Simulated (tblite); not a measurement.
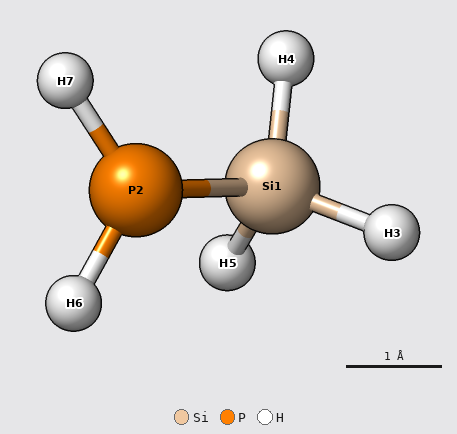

The input geometry (ball-and-stick view, seen at a tilt; atoms are numbered from 1 in the order of the input).

Geometry relaxation, with input and output: SiPH5

The run: geometry relaxation of SiPH5. Method and program: GFN2-xTB geometry optimisation, gas phase (tblite 0.8.0).

## The input
```
{"job": {"kind": "relax", "xc": "GFN2-xTB", "basis": "xTB"}, "charge": 0, "multiplicity": 1}
Si    -0.361521     0.258275     0.346504
P     -0.804880    -0.963661    -1.385497
H      0.574124     1.271522    -0.003296
H      0.187463    -0.569161     1.372287
H     -1.555186     0.846259     0.815532
H     -1.784189    -0.498840    -2.233165
H     -0.734600    -2.347914    -1.240662
```

The first line tells a small driver script what to run in tblite; the rest is the geometry in Å.

Run on 1 CPU thread, shared host.

Command:
```bash
OMP_NUM_THREADS=1 python <driver script> task.json out
```

## What the program printed
```
step      E/eV     max force
  0    -183.75559    1.828
  1    -183.86914    1.862
  2    -184.27787    1.811
  3    -184.42460    1.258
  4    -184.47408    1.038
  5    -184.58211    0.896
  6    -184.60550    0.575
  7    -184.62494    0.400
  8    -184.63640    0.333
  9    -184.64368    0.362
 10    -184.65437    0.315
 11    -184.66461    0.358
 12    -184.67465    0.316
 13    -184.68111    0.232
 14    -184.68477    0.229
 15    -184.68756    0.197
 16    -184.68982    0.173
 17    -184.69198    0.171
 18    -184.69392    0.156
 19    -184.69514    0.126
 20    -184.69565    0.069
 21    -184.69589    0.050
 22    -184.69611    0.061
 23    -184.69648    0.084
 24    -184.69698    0.088
 25    -184.69736    0.057
 26    -184.69751    0.024
 27    -184.69755    0.021
 28    -184.69760    0.031
 29    -184.69771    0.054
 30    -184.69793    0.078
 31    -184.69829    0.088
 32    -184.69869    0.065
 33    -184.69900    0.052
 34    -184.69924    0.056
 35    -184.69962    0.076
 36    -184.70058    0.146
 37    -184.70243    0.276
 38    -184.70495    0.299
 39    -184.70928    0.206
 40    -184.71174    0.093
 41    -184.71228    0.132
 42    -184.70782    0.446
 43    -184.71277    0.052
 44    -184.71295    0.065
 45    -184.71345    0.069
 46    -184.71372    0.036
 47    -184.71385    0.018
 48    -184.71388    0.022
 49    -184.71389    0.011
 50    -184.71390    0.010
 51    -184.71394    0.011
 52    -184.71395    0.008
 53    -184.71396    0.005
```

## Trajectory as extended XYZ (Å, eV, eV/Å), 28 frames, from step=0 to step=53
```
7
Properties=species:S:1:pos:R:3:forces:R:3 step=0 energy=-183.75559
Si   -0.3615    0.2583    0.3465   -0.2330  -0.4970   0.0480
P    -0.8049   -0.9637   -1.3855    1.4270  -0.2370  -1.1160
H     0.5741    1.2715   -0.0033    0.5640   0.5710  -0.3780
H     0.1875   -0.5692    1.3723    0.2860  -0.5170   0.4140
H    -1.5552    0.8463    0.8155   -1.0110   0.6010   0.4620
H    -1.7842   -0.4988   -2.2332   -0.1930  -0.6890   0.5930
H    -0.7346   -2.3479   -1.2407   -0.8400   0.7670  -0.0230
7
Properties=species:S:1:pos:R:3:forces:R:3 step=2 energy=-184.27787
Si   -0.3856    0.2327    0.3550   -0.0870   0.4940   0.1660
P    -0.6646   -0.9667   -1.4916    1.2540   0.9030  -0.9440
H     0.6097    1.3065   -0.0321   -0.5470  -0.5790   0.1310
H     0.2105   -0.6123    1.4052   -0.1480   0.0800  -0.2130
H    -1.6288    0.8910    0.8503    0.3720  -0.2360  -0.1250
H    -1.8046   -0.5635   -2.1759   -0.0680  -0.4980   0.6720
H    -0.8153   -2.2913   -1.2391   -0.7760  -0.1630   0.3130
7
Properties=species:S:1:pos:R:3:forces:R:3 step=4 energy=-184.47408
Si   -0.3989    0.2292    0.3613    0.1190   0.4490  -0.1250
P    -0.5564   -0.9506   -1.5787    0.1940   0.3590  -0.2200
H     0.6143    1.3106   -0.0442   -0.7120  -0.6930   0.3000
H     0.2178   -0.6340    1.4164   -0.3250   0.3000  -0.4170
H    -1.6616    0.9096    0.8670    0.6950  -0.4840  -0.2960
H    -1.8111   -0.6158   -2.1203    0.2980  -0.1780   0.5160
H    -0.8829   -2.2525   -1.2298   -0.2690   0.2470   0.2420
7
Properties=species:S:1:pos:R:3:forces:R:3 step=6 energy=-184.60550
Si   -0.3931    0.2454    0.3474   -0.1460  -0.4420  -0.3370
P    -0.5234   -0.9334   -1.6096    0.2490  -0.0500   0.2540
H     0.5708    1.2704   -0.0270    0.0580   0.1520   0.0110
H     0.1936   -0.6164    1.3868   -0.1390   0.0550  -0.1460
H    -1.6241    0.8795    0.8507    0.1050  -0.1720  -0.1200
H    -1.7870   -0.6392   -2.0669   -0.1580   0.1580   0.1480
H    -0.9156   -2.2099   -1.2097    0.0290   0.2990   0.1900
7
Properties=species:S:1:pos:R:3:forces:R:3 step=8 energy=-184.63640
Si   -0.4012    0.2221    0.3217    0.1500   0.0000  -0.1960
P    -0.4961   -0.9301   -1.6075   -0.2850  -0.0600  -0.1610
H     0.5628    1.2696   -0.0221   -0.0170   0.0530   0.0210
H     0.1782   -0.6100    1.3700   -0.0220  -0.1280   0.0240
H    -1.6088    0.8599    0.8384   -0.1380  -0.0860  -0.0760
H    -1.7887   -0.6368   -2.0392    0.2180   0.1650   0.1530
H    -0.9250   -2.1784   -1.1897    0.0940   0.0560   0.2340
7
Properties=species:S:1:pos:R:3:forces:R:3 step=10 energy=-184.65437
Si   -0.3972    0.2071    0.2918    0.1340   0.2040   0.1640
P    -0.4938   -0.9309   -1.6163   -0.0410  -0.1260  -0.2860
H     0.5550    1.2723   -0.0165    0.0320   0.0740  -0.0200
H     0.1645   -0.6136    1.3578    0.0170  -0.1630   0.0150
H    -1.6044    0.8368    0.8216   -0.1590  -0.0820  -0.1060
H    -1.7789   -0.6198   -2.0103   -0.0280   0.1830   0.0240
H    -0.9241   -2.1554   -1.1564    0.0450  -0.0910   0.2090
7
Properties=species:S:1:pos:R:3:forces:R:3 step=12 energy=-184.67465
Si   -0.3827    0.2013    0.2677    0.0290   0.1650   0.2670
P    -0.4940   -0.9433   -1.6456    0.2260  -0.0520   0.0310
H     0.5529    1.2860   -0.0133    0.0510   0.0640  -0.0220
H     0.1517   -0.6332    1.3468    0.0090  -0.0740  -0.0950
H    -1.6164    0.8055    0.7944   -0.0110  -0.1260  -0.1760
H    -1.7721   -0.5842   -1.9765   -0.2730   0.1160  -0.0790
H    -0.9181   -2.1357   -1.1018   -0.0310  -0.0930   0.0740
7
Properties=species:S:1:pos:R:3:forces:R:3 step=14 energy=-184.68477
Si   -0.3708    0.2061    0.2666    0.0100   0.0350   0.0560
P    -0.4943   -0.9539   -1.6544    0.0650   0.1280   0.1780
H     0.5565    1.2993   -0.0128    0.0360   0.0360   0.0050
H     0.1465   -0.6491    1.3371    0.0360  -0.0360  -0.0750
H    -1.6260    0.7821    0.7695   -0.0010  -0.0840  -0.1410
H    -1.7792   -0.5552   -1.9658   -0.0510  -0.0530  -0.0110
H    -0.9116   -2.1328   -1.0685   -0.0950  -0.0270  -0.0110
7
Properties=species:S:1:pos:R:3:forces:R:3 step=16 energy=-184.68982
Si   -0.3648    0.2128    0.2736    0.0450  -0.0130  -0.0640
P    -0.4937   -0.9499   -1.6424   -0.1100   0.0640   0.0830
H     0.5607    1.3061   -0.0122    0.0280   0.0330   0.0260
H     0.1484   -0.6566    1.3288    0.0670  -0.0450   0.0020
H    -1.6296    0.7690    0.7512   -0.0880  -0.0080  -0.0580
H    -1.7852   -0.5492   -1.9665    0.1270  -0.1050   0.0510
H    -0.9146   -2.1358   -1.0607   -0.0690   0.0750  -0.0400
7
Properties=species:S:1:pos:R:3:forces:R:3 step=18 energy=-184.69392
Si   -0.3571    0.2179    0.2755    0.0120  -0.0050   0.0040
P    -0.4933   -0.9421   -1.6304   -0.1040  -0.1100  -0.0350
H     0.5656    1.3145   -0.0094    0.0140   0.0210   0.0420
H     0.1538   -0.6673    1.3196    0.0610  -0.0020   0.0120
H    -1.6388    0.7544    0.7285   -0.0630   0.0190  -0.0130
H    -1.7833   -0.5517   -1.9587    0.0890  -0.0430   0.0340
H    -0.9257   -2.1290   -1.0533   -0.0100   0.1200  -0.0440
7
Properties=species:S:1:pos:R:3:forces:R:3 step=20 energy=-184.69565
Si   -0.3536    0.2190    0.2747   -0.0160  -0.0090   0.0200
P    -0.4931   -0.9433   -1.6310    0.0130  -0.0640  -0.0220
H     0.5677    1.3194   -0.0058   -0.0050   0.0010   0.0460
H     0.1586   -0.6731    1.3155    0.0410   0.0340  -0.0090
H    -1.6463    0.7473    0.7168    0.0020   0.0030  -0.0130
H    -1.7786   -0.5547   -1.9498   -0.0230   0.0180  -0.0190
H    -0.9335   -2.1181   -1.0487   -0.0110   0.0160  -0.0020
7
Properties=species:S:1:pos:R:3:forces:R:3 step=22 energy=-184.69611
Si   -0.3539    0.2183    0.2747   -0.0050  -0.0110  -0.0220
P    -0.4925   -0.9471   -1.6336    0.0160   0.0290   0.0000
H     0.5675    1.3202   -0.0021   -0.0130  -0.0060   0.0400
H     0.1620   -0.6720    1.3146    0.0350   0.0270  -0.0030
H    -1.6478    0.7464    0.7142    0.0070  -0.0040  -0.0130
H    -1.7783   -0.5542   -1.9487   -0.0100   0.0140  -0.0250
H    -0.9358   -2.1150   -1.0474   -0.0300  -0.0480   0.0220
7
Properties=species:S:1:pos:R:3:forces:R:3 step=24 energy=-184.69698
Si   -0.3542    0.2167    0.2742    0.0130  -0.0080  -0.0600
P    -0.4929   -0.9526   -1.6347   -0.0120   0.0870   0.0120
H     0.5665    1.3220    0.0104   -0.0140  -0.0010   0.0140
H     0.1743   -0.6670    1.3116    0.0190   0.0030   0.0170
H    -1.6506    0.7434    0.7056   -0.0010  -0.0100   0.0030
H    -1.7787   -0.5516   -1.9513    0.0340  -0.0030  -0.0160
H    -0.9432   -2.1144   -1.0440   -0.0390  -0.0680   0.0300
7
Properties=species:S:1:pos:R:3:forces:R:3 step=26 energy=-184.69751
Si   -0.3539    0.2156    0.2724    0.0100   0.0010  -0.0130
P    -0.4948   -0.9537   -1.6331   -0.0060   0.0090   0.0030
H     0.5656    1.3235    0.0203   -0.0070   0.0120  -0.0110
H     0.1846   -0.6627    1.3100   -0.0020  -0.0020   0.0120
H    -1.6524    0.7408    0.6992    0.0010  -0.0140   0.0150
H    -1.7778   -0.5500   -1.9555    0.0220   0.0000  -0.0100
H    -0.9502   -2.1171   -1.0416   -0.0200  -0.0070   0.0040
7
Properties=species:S:1:pos:R:3:forces:R:3 step=28 energy=-184.69760
Si   -0.3534    0.2156    0.2718    0.0030   0.0020   0.0150
P    -0.4951   -0.9530   -1.6325    0.0090  -0.0290   0.0020
H     0.5652    1.3241    0.0195   -0.0050   0.0130  -0.0120
H     0.1844   -0.6625    1.3108   -0.0030   0.0050   0.0010
H    -1.6520    0.7401    0.7005    0.0060  -0.0150   0.0120
H    -1.7767   -0.5499   -1.9566    0.0020   0.0080  -0.0120
H    -0.9512   -2.1180   -1.0417   -0.0120   0.0160  -0.0050
7
Properties=species:S:1:pos:R:3:forces:R:3 step=30 energy=-184.69793
Si   -0.3509    0.2155    0.2703   -0.0120  -0.0010   0.0550
P    -0.4945   -0.9553   -1.6314    0.0320  -0.0710   0.0060
H     0.5621    1.3289    0.0174   -0.0060   0.0020  -0.0130
H     0.1858   -0.6604    1.3135    0.0010   0.0160  -0.0230
H    -1.6504    0.7339    0.7051    0.0100  -0.0110   0.0020
H    -1.7714   -0.5478   -1.9623   -0.0250   0.0230  -0.0140
H    -0.9596   -2.1184   -1.0408    0.0010   0.0410  -0.0140
7
Properties=species:S:1:pos:R:3:forces:R:3 step=32 energy=-184.69869
Si   -0.3441    0.2147    0.2684   -0.0310  -0.0070   0.0570
P    -0.4909   -0.9673   -1.6285    0.0300  -0.0550   0.0180
H     0.5524    1.3433    0.0174   -0.0170  -0.0290  -0.0230
H     0.1968   -0.6519    1.3173    0.0210   0.0100  -0.0380
H    -1.6480    0.7133    0.7119   -0.0050   0.0070  -0.0050
H    -1.7568   -0.5393   -1.9790   -0.0080   0.0340  -0.0050
H    -0.9883   -2.1162   -1.0358    0.0110   0.0400  -0.0040
7
Properties=species:S:1:pos:R:3:forces:R:3 step=34 energy=-184.69924
Si   -0.3410    0.2135    0.2690   -0.0250  -0.0100  -0.0050
P    -0.4873   -0.9781   -1.6258    0.0000   0.0300   0.0190
H     0.5445    1.3515    0.0195   -0.0220  -0.0390  -0.0330
H     0.2091   -0.6455    1.3166    0.0350  -0.0170  -0.0130
H    -1.6483    0.6986    0.7125   -0.0300   0.0190   0.0050
H    -1.7461   -0.5319   -1.9892    0.0420   0.0240   0.0050
H    -1.0096   -2.1116   -1.0309    0.0000  -0.0080   0.0210
7
Properties=species:S:1:pos:R:3:forces:R:3 step=36 energy=-184.70058
Si   -0.3396    0.2094    0.2719   -0.0090  -0.0060  -0.0870
P    -0.4783   -0.9979   -1.6171   -0.0600   0.1320   0.0160
H     0.5251    1.3620    0.0161   -0.0260  -0.0370  -0.0410
H     0.2375   -0.6352    1.3126    0.0430  -0.0490   0.0290
H    -1.6530    0.6721    0.7163   -0.0500   0.0250   0.0230
H    -1.7186   -0.5128   -2.0093    0.1180  -0.0010   0.0170
H    -1.0519   -2.1011   -1.0189   -0.0160  -0.0640   0.0440
7
Properties=species:S:1:pos:R:3:forces:R:3 step=38 energy=-184.70495
Si   -0.3435    0.1977    0.2839    0.0480  -0.0130  -0.1710
P    -0.4555   -1.0444   -1.5850   -0.2040   0.2190  -0.0060
H     0.4659    1.3791   -0.0165   -0.0290  -0.0160  -0.0260
H     0.3119   -0.6110    1.3049    0.0220  -0.0510   0.0600
H    -1.6663    0.6103    0.7460   -0.0550   0.0180   0.0460
H    -1.6298   -0.4625   -2.0665    0.2390  -0.0720   0.0610
H    -1.1615   -2.0726   -0.9951   -0.0210  -0.0850   0.0350
7
Properties=species:S:1:pos:R:3:forces:R:3 step=40 energy=-184.71174
Si   -0.3511    0.1861    0.2937    0.0280   0.0270  -0.0130
P    -0.4448   -1.0751   -1.5487   -0.0760   0.0180  -0.0380
H     0.4047    1.3834   -0.0736   -0.0190   0.0080   0.0230
H     0.3651   -0.5911    1.3056   -0.0180   0.0130  -0.0060
H    -1.6723    0.5659    0.8021    0.0240  -0.0080   0.0030
H    -1.5295   -0.4251   -2.1190    0.0780  -0.0280   0.0420
H    -1.2509   -2.0477   -0.9883   -0.0160  -0.0300  -0.0110
7
Properties=species:S:1:pos:R:3:forces:R:3 step=42 energy=-184.70782
Si   -0.3466    0.1874    0.2893   -0.0910  -0.0660   0.0790
P    -0.4545   -1.0771   -1.5472    0.3800  -0.2030   0.1170
H     0.3922    1.3859   -0.0793    0.0580   0.1060  -0.0210
H     0.3634   -0.5819    1.3106    0.0190  -0.0060  -0.0290
H    -1.6623    0.5576    0.8189    0.0010   0.0070  -0.0210
H    -1.5059   -0.4287   -2.1255   -0.3120   0.1940  -0.1330
H    -1.2651   -2.0467   -0.9951   -0.0560  -0.0310   0.0080
7
Properties=species:S:1:pos:R:3:forces:R:3 step=44 energy=-184.71295
Si   -0.3474    0.1839    0.2930   -0.0010   0.0000   0.0180
P    -0.4458   -1.0909   -1.5397   -0.0180  -0.0600   0.0160
H     0.3831    1.3936   -0.0808   -0.0060   0.0140   0.0090
H     0.3837   -0.5779    1.3066   -0.0090   0.0120  -0.0230
H    -1.6686    0.5418    0.8169    0.0150   0.0030  -0.0050
H    -1.4938   -0.4145   -2.1380    0.0040   0.0000   0.0250
H    -1.2901   -2.0395   -0.9863    0.0150   0.0300  -0.0390
7
Properties=species:S:1:pos:R:3:forces:R:3 step=46 energy=-184.71372
Si   -0.3466    0.1797    0.2951    0.0280   0.0010  -0.0200
P    -0.4428   -1.1143   -1.5263   -0.0210  -0.0170   0.0230
H     0.3566    1.4036   -0.0877   -0.0120  -0.0040   0.0020
H     0.4107   -0.5630    1.3016   -0.0010  -0.0010   0.0000
H    -1.6677    0.5153    0.8290   -0.0140   0.0110   0.0070
H    -1.4505   -0.4038   -2.1534    0.0060   0.0040   0.0100
H    -1.3385   -2.0211   -0.9866    0.0140   0.0060  -0.0230
7
Properties=species:S:1:pos:R:3:forces:R:3 step=48 energy=-184.71388
Si   -0.3467    0.1778    0.2966    0.0020  -0.0020  -0.0030
P    -0.4426   -1.1249   -1.5179    0.0160   0.0050   0.0000
H     0.3425    1.4062   -0.0945   -0.0030   0.0040  -0.0030
H     0.4227   -0.5552    1.3007    0.0020  -0.0030   0.0030
H    -1.6667    0.5063    0.8400   -0.0020   0.0050  -0.0020
H    -1.4278   -0.3998   -2.1621   -0.0040   0.0100   0.0040
H    -1.3601   -2.0139   -0.9911   -0.0120  -0.0190   0.0010
7
Properties=species:S:1:pos:R:3:forces:R:3 step=50 energy=-184.71390
Si   -0.3468    0.1772    0.2971    0.0000  -0.0020   0.0010
P    -0.4422   -1.1271   -1.5161    0.0020  -0.0010   0.0000
H     0.3390    1.4068   -0.0966   -0.0030   0.0030  -0.0020
H     0.4257   -0.5538    1.3004    0.0000  -0.0010   0.0020
H    -1.6668    0.5040    0.8424    0.0030   0.0030  -0.0040
H    -1.4225   -0.3980   -2.1641    0.0010   0.0050   0.0080
H    -1.3653   -2.0127   -0.9914   -0.0030  -0.0090  -0.0040
7
Properties=species:S:1:pos:R:3:forces:R:3 step=52 energy=-184.71395
Si   -0.3470    0.1772    0.2973    0.0010   0.0020  -0.0060
P    -0.4422   -1.1249   -1.5176    0.0020  -0.0050   0.0060
H     0.3412    1.4057   -0.0965    0.0000   0.0000   0.0000
H     0.4223   -0.5561    1.3010    0.0010   0.0000   0.0060
H    -1.6666    0.5102    0.8394    0.0000  -0.0020  -0.0010
H    -1.4279   -0.3972   -2.1583   -0.0050   0.0030   0.0010
H    -1.3587   -2.0184   -0.9936    0.0010   0.0030  -0.0050
7
Properties=species:S:1:pos:R:3:forces:R:3 step=53 energy=-184.71396
Si   -0.3467    0.1773    0.2970    0.0000   0.0010  -0.0020
P    -0.4421   -1.1251   -1.5176    0.0010  -0.0010   0.0010
H     0.3413    1.4060   -0.0963    0.0000  -0.0020  -0.0010
H     0.4219   -0.5561    1.3013    0.0010   0.0010   0.0040
H    -1.6663    0.5108    0.8391    0.0000  -0.0020  -0.0010
H    -1.4284   -0.3971   -2.1574   -0.0020   0.0010   0.0000
H    -1.3585   -2.0191   -0.9944    0.0000   0.0020  -0.0020
```

## Key numbers

| quantity | value |
| --- | --- |
| outcome | converged |
| total energy | −184.7140 eV |
| peak memory | 0.18 GiB |

Timing: the GFN2-xTB geometry optimisation behind this (7 atoms in its input) took 0.35 s (wall time) on one thread of Intel Xeon 6975P-C. The machine was shared, so the time is rough.
